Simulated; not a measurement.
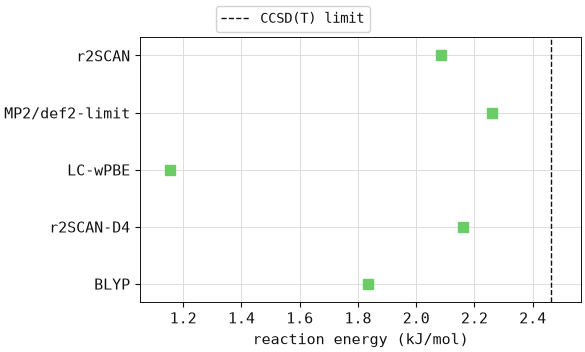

Electronic reaction energy of CH₅AlClN ([CH3][Al]([NH2])[Cl]) + Si₂H₄OBrF (O[SiH](F)[SiH2]Br) → CH₅AlBrN ([CH3][Al]([NH2])[Br]) + Si₂H₄OClF (O[SiH](F)[SiH2]Cl) (SMILES in brackets) at several levels (functionals in def2-TZVPP unless a basis is named), isolated molecules at PBE0-D4 triple-zeta geometries, minima by their frequencies, no zero-point or thermal terms. The line is frozen-core CCSD(T) at the basis limit (MP2 extrapolated from triple and quadruple zeta, plus CCSD(T) less MP2 in a smaller set). No dispersion term is added to r2SCAN, LC-wPBE and BLYP.

> What range do the values span, the line included?

From 1.2 kJ/mol (LC-wPBE) to 2.5 kJ/mol (CCSD(T) limit).

> Give the values.

```csv
level,kJ/mol,less CCSD(T) limit
r2SCAN,2.1,−0.4
MP2/def2-limit,2.3,−0.2
LC-wPBE,1.2,−1.3
r2SCAN-D4,2.2,−0.3
BLYP,1.8,−0.6
CCSD(T) limit,2.5,0.0
```

Caveats: no scalar relativity up to krypton; outer-core shells are correlated without core-valence functions, which makes the correlated values less sure; one conformer of each flexible molecule.
